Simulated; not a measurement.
Run report: CH₇ClGeO, geometry relaxation (part 1 of 2)

- system: CH₇ClGeO
- method: RKS revPBE/def2-SVP

The input holds or restrains some coordinates. It belongs to a series of runs on one base structure; here: pulled along the bonds that form and break, towards end B.

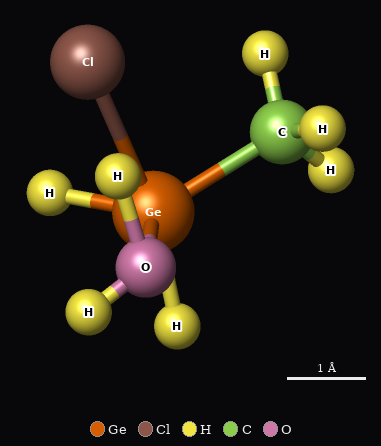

The input geometry (ball-and-stick view, seen at a tilt). Sticks mark near contacts.

Results in brief:

| quantity | value |
| --- | --- |
| outcome | converged under the restraints of the input |
| total energy | −72218.6493 eV |
| mean-field energy | −72218.6493 eV |
| largest force (length of the vector) at the end, held atoms and coordinates included | 0.420 eV/Å |
| hardware | 2 threads of AMD EPYC (Zen 3), 16 GiB of memory available, shared host |
| wall time | 14 s (CPU time 26 s) |
| peak memory | 0.17 GiB |

Input file:
```yaml
crystal:
  periodic: [false, false, false]
  atoms:
    - { symbol: Ge, position_ang: [-0.3908, -0.0204, -0.6505] }
    - { symbol: Cl, position_ang: [2.087, 0.7036, -0.3643] }
    - { symbol: H, position_ang: [-0.0356, 0.1318, -2.1214] }
    - { symbol: H, position_ang: [-1.923, 0.1928, -0.6309] }
    - { symbol: C, position_ang: [0.0091, -1.5699, 0.5039] }
    - { symbol: H, position_ang: [0.9307, 1.7241, 0.4656] }
    - { symbol: O, position_ang: [-0.3344, 1.7979, 0.5392] }
    - { symbol: H, position_ang: [-0.8471, -2.2338, 0.5429] }
    - { symbol: H, position_ang: [0.2232, -1.2047, 1.5039] }
    - { symbol: H, position_ang: [0.8775, -2.1107, 0.1412] }
    - { symbol: H, position_ang: [-0.5965, 2.5893, 0.0704] }
basis:
  gaussian: { orbitals: def2-SVP }
hamiltonian:
  xc: revpbe
relax:
  f_tol: 0.15
  max_steps: 25
  restrain:
    - { distance: [0, 6], at: 1.86, k: 30.0 }
    - { distance: [5, 1], at: 1.33, k: 30.0 }
    - { distance: [0, 1], at: 3.52, k: 30.0 }
    - { distance: [5, 6], at: 2.27, k: 30.0 }
output:
  orbitals: {}
```

Run as:
```bash
dft run input.yaml --threads 2 --pin off --max-ram 3072MiB --backend cpu --events-out ev --progress --plain --runs-dir out
```

Log:
```
The last accepted step is kept in [file] (removed where the run ends without a failure and the disk answers)
Engine: dft, x86_64-unknown-linux-gnu
Functional definition: revPBE
  parameter kappa = 1.245
  parameter beta = 0.06672455060314922
  exchange = pbe_x(kappa = kappa, mu = beta*pi^2/3)
  correlation = pbe_c(beta = beta)
1253 factors; their error is unknown
mean field evaluation 1: about -72207.4466 eV, gradient 7.2e1 eV
mean field evaluation 2: about -72167.5372 eV, gradient 1.5e2 eV
mean field evaluation 4: about -72217.6926 eV, gradient 9.0e0 eV
mean field evaluation 8: about -72217.9042 eV, gradient 2.6e-1 eV
mean field evaluation 16: about -72217.8409 eV, gradient 1.4e-4 eV
mean field -72217.84085220 eV, -2653.9567003078 hartree, gradient 2.9e-5 eV, S^2 0.000000; 0 other end points of the search recorded, 0 dependent functions left out
the calculation of the forces begins
reference -72217.84089596 eV, -2653.9567019159 hartree; 35, 35 occupied and 78, 78 virtual orbitals, 1253 factors
relax step   1: F+E_penalty+E_count = -72217.84085220 eV  Δ(F+E_penalty+E_count) = +0.000e0 eV  max|allowed force component| = 2.753e0 eV/Å  E_restraint = 31.92970297 eV  max|allowed force component, restraints' pulls added| = 3.633e1 eV/Å  Δτ_max = 0.0000 Å  (27 SCF iters, accepted)
  distance Ge 0 - O 6 = 2.1737 Å
  distance H 5 - Cl 1 = 1.7513 Å
  distance Ge 0 - Cl 1 = 2.5972 Å
  distance H 5 - O 6 = 1.2694 Å
these checks for a lower state are left out or cut short: starts, cluster_reference, orbital_swaps, neighbouring_geometries, increment
1253 factors; their error is unknown
mean field -72217.59560864 eV, -2653.9476877732 hartree, gradient 1.6e-5 eV, S^2 0.000000; 0 other end points of the search recorded, 0 dependent functions left out
the calculation of the forces begins
reference -72217.59565302 eV, -2653.9476894042 hartree; 35, 35 occupied and 78, 78 virtual orbitals, 1253 factors
relax step   2: F+E_penalty+E_count = -72217.59560864 eV  Δ(F+E_penalty+E_count) = +2.452e-1 eV  max|allowed force component| = 2.911e0 eV/Å  E_restraint = 14.69284374 eV  max|allowed force component, restraints' pulls added| = 2.630e1 eV/Å  Δτ_max = 0.1949 Å  (33 SCF iters, accepted)
  distance Ge 0 - O 6 = 2.0936 Å
  distance H 5 - Cl 1 = 1.5830 Å
  distance Ge 0 - Cl 1 = 2.9118 Å
  distance H 5 - O 6 = 1.5693 Å
these checks for a lower state are left out or cut short: starts, cluster_reference, orbital_swaps, neighbouring_geometries, increment
1253 factors; their error is unknown
mean field evaluation 32: about -72217.5655 eV, gradient 3.8e-4 eV
mean field -72217.56551380 eV, -2653.9465818082 hartree, gradient 1.4e-5 eV, S^2 0.000000; 0 other end points of the search recorded, 0 dependent functions left out
the calculation of the forces begins
reference -72217.56555883 eV, -2653.9465834631 hartree; 35, 35 occupied and 78, 78 virtual orbitals, 1253 factors
relax step   3: F+E_penalty+E_count = -72217.56551380 eV  Δ(F+E_penalty+E_count) = +3.009e-2 eV  max|allowed force component| = 4.410e0 eV/Å  E_restraint = 4.97653200 eV  max|allowed force component, restraints' pulls added| = 1.399e1 eV/Å  Δτ_max = 0.1949 Å  (35 SCF iters, accepted)
  distance Ge 0 - O 6 = 2.0116 Å
  distance H 5 - Cl 1 = 1.4264 Å
  distance Ge 0 - Cl 1 = 3.1236 Å
  distance H 5 - O 6 = 1.8927 Å
these checks for a lower state are left out or cut short: starts, cluster_reference, orbital_swaps, neighbouring_geometries, increment
1253 factors; their error is unknown
mean field -72217.96653316 eV, -2653.9613189977 hartree, gradient 1.3e-5 eV, S^2 0.000000; 0 other end points of the search recorded, 0 dependent functions left out
the calculation of the forces begins
reference -72217.96657860 eV, -2653.9613206677 hartree; 35, 35 occupied and 78, 78 virtual orbitals, 1253 factors
relax step   4: F+E_penalty+E_count = -72217.96653316 eV  Δ(F+E_penalty+E_count) = -4.010e-1 eV  max|allowed force component| = 2.959e0 eV/Å  E_restraint = 0.44282652 eV  max|allowed force component, restraints' pulls added| = 4.372e0 eV/Å  Δτ_max = 0.1947 Å  (35 SCF iters, accepted)
  distance Ge 0 - O 6 = 1.9070 Å
  distance H 5 - Cl 1 = 1.3203 Å
  distance Ge 0 - Cl 1 = 3.3784 Å
  distance H 5 - O 6 = 2.1854 Å
these checks for a lower state are left out or cut short: starts, cluster_reference, orbital_swaps, neighbouring_geometries, increment
1253 factors; their error is unknown
mean field -72218.47356068 eV, -2653.9799519154 hartree, gradient 1.8e-5 eV, S^2 0.000000; 0 other end points of the search recorded, 0 dependent functions left out
the calculation of the forces begins
reference -72218.47360664 eV, -2653.9799536044 hartree; 35, 35 occupied and 78, 78 virtual orbitals, 1253 factors
relax step   5: F+E_penalty+E_count = -72218.47356068 eV  Δ(F+E_penalty+E_count) = -5.070e-1 eV  max|allowed force component| = 8.351e-1 eV/Å  E_restraint = 0.01464213 eV  max|allowed force component, restraints' pulls added| = 8.870e-1 eV/Å  Δτ_max = 0.1945 Å  (28 SCF iters, accepted)
  distance Ge 0 - O 6 = 1.8622 Å
  distance H 5 - Cl 1 = 1.3071 Å
  distance Ge 0 - Cl 1 = 3.5148 Å
  distance H 5 - O 6 = 2.2495 Å
these checks for a lower state are left out or cut short: starts, cluster_reference, orbital_swaps, neighbouring_geometries, increment
1253 factors; their error is unknown
mean field -72218.61184080 eV, -2653.9850336160 hartree, gradient 1.3e-5 eV, S^2 0.000000; 0 other end points of the search recorded, 0 dependent functions left out
the calculation of the forces begins
reference -72218.61188723 eV, -2653.9850353224 hartree; 35, 35 occupied and 78, 78 virtual orbitals, 1253 factors
relax step   6: F+E_penalty+E_count = -72218.61184080 eV  Δ(F+E_penalty+E_count) = -1.383e-1 eV  max|allowed force component| = 1.159e0 eV/Å  E_restraint = 0.00754776 eV  max|allowed force component, restraints' pulls added| = 1.159e0 eV/Å  Δτ_max = 0.1912 Å  (34 SCF iters, accepted)
  distance Ge 0 - O 6 = 1.8542 Å
  distance H 5 - Cl 1 = 1.3298 Å
  distance Ge 0 - Cl 1 = 3.5399 Å
  distance H 5 - O 6 = 2.2614 Å
these checks for a lower state are left out or cut short: starts, cluster_reference, orbital_swaps, neighbouring_geometries, increment
1253 factors; their error is unknown
mean field evaluation 64: about -72218.6492 eV, gradient 2.0e-5 eV
mean field -72218.64921270 eV, -2653.9864070082 hartree, gradient 2.0e-5 eV, S^2 0.000000; 0 other end points of the search recorded, 0 dependent functions left out
the calculation of the forces begins
reference -72218.64925875 eV, -2653.9864087004 hartree; 35, 35 occupied and 78, 78 virtual orbitals, 1253 factors
relax step   7: F+E_penalty+E_count = -72218.64921270 eV  Δ(F+E_penalty+E_count) = -3.737e-2 eV  max|allowed force component| = 2.988e-1 eV/Å  E_restraint = 0.00507286 eV  max|allowed force component, restraints' pulls added| = 1.365e-1 eV/Å  Δτ_max = 0.2000 Å  (27 SCF iters, accepted)
```

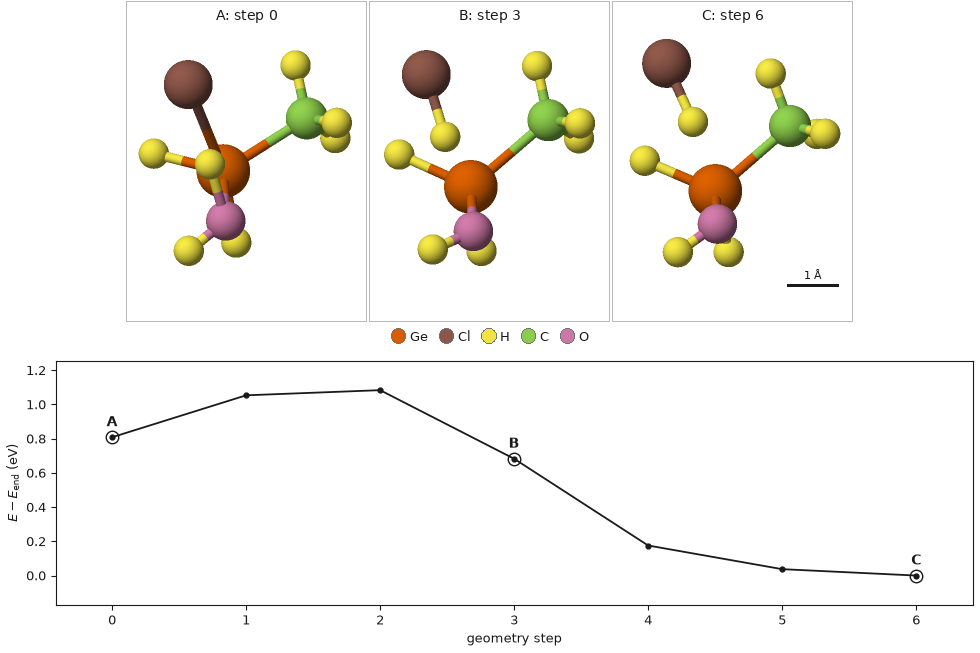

Frames of the restrained relaxation (ball-and-stick view, seen at a tilt) above the curves, on which the letters mark them (the first geometry is step 0 here and step 1 in the log).

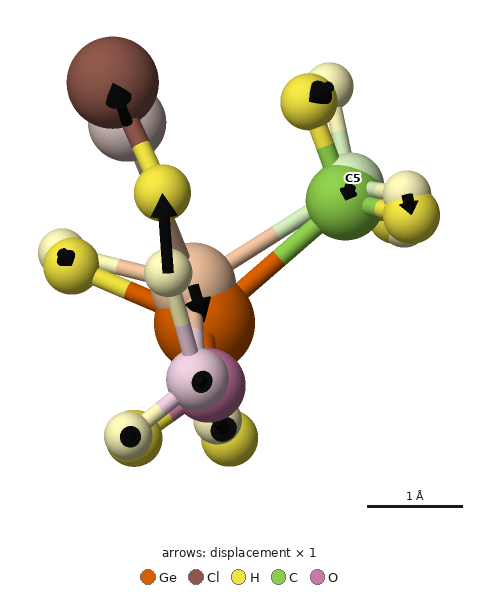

Start (faint) and end (solid) with the displacements as black arrows, at true length (ball-and-stick view, seen at a tilt). The two geometries are laid on each other by the best rigid fit. After 6 geometry steps the energy has fallen by 0.808 eV. Largest force component: 2.8 eV/Å at the start, 0.3 eV/Å at the end. The atom that moves furthest after the best rigid fit is H6 (0.85 Å). Largest moves by element: H 0.85 Å, Cl 0.59 Å, Ge 0.42 Å, O 0.29 Å, C 0.18 Å. Among the contacts that change: H6–O7 1.269 → 2.262 Å, Ge1–Cl2 2.597 → 3.531 Å, Cl2–H6 1.751 → 1.320 Å, Ge1–O7 2.174 → 1.854 Å. New bonds form: Cl2–H6 (1.75 → 1.32 Å). Among the angles that change: H4–Ge1–O7 84.5° → 106.8°, H3–Ge1–C5 126.7° → 114.5°, H3–Ge1–H4 103.3° → 108.8°. (Atoms are counted from 1 in the order of the input.)

```
  distance Ge 0 - O 6 = 1.8535 Å
  distance H 5 - Cl 1 = 1.3197 Å
  distance Ge 0 - Cl 1 = 3.5314 Å
  distance H 5 - O 6 = 2.2622 Å
1253 factors; their error is unknown
mean field -72218.64921270 eV, -2653.9864070082 hartree, gradient 2.0e-5 eV, S^2 0.000000; 1 other end points of the search recorded, 0 dependent functions left out
the calculation of the forces begins
reference -72218.64925875 eV, -2653.9864087004 hartree; 35, 35 occupied and 78, 78 virtual orbitals, 1253 factors
Total energy: -72218.64925875 eV, -2653.9864087004 hartree
Atom 0 at    -0.779179     0.080204    -0.551189 Å, force    -0.238528     0.102203     0.156620 eV/Å
Atom 1 at     2.659270     0.845884    -0.303647 Å, force    -0.021068     0.246998     0.261172 eV/Å
Atom 2 at    -0.102709     0.259981    -1.940686 Å, force     0.007073     0.040590     0.002798 eV/Å
Atom 3 at    -2.317919    -0.089841    -0.758131 Å, force    -0.033619     0.032781    -0.005389 eV/Å
Atom 4 at    -0.065552    -1.409589     0.514783 Å, force     0.092668    -0.134759    -0.099965 eV/Å
Atom 5 at     1.710108     1.413728     0.416207 Å, force     0.019529    -0.144759    -0.242496 eV/Å
Atom 6 at    -0.543694     1.592519     0.494236 Å, force     0.298802    -0.233537    -0.180947 eV/Å
Atom 7 at    -0.768353    -2.269024     0.438375 Å, force     0.112435     0.107033     0.111777 eV/Å
Atom 8 at     0.041686    -1.097949     1.575667 Å, force    -0.086685    -0.051520    -0.096559 eV/Å
Atom 9 at     0.931328    -1.719107     0.133754 Å, force    -0.136508     0.063412     0.078977 eV/Å
Atom 10 at    -0.764886     2.393195    -0.019368 Å, force    -0.014099    -0.028442     0.014012 eV/Å
Dipole moment:    -0.243992     0.024290    -0.083027 e Å
```
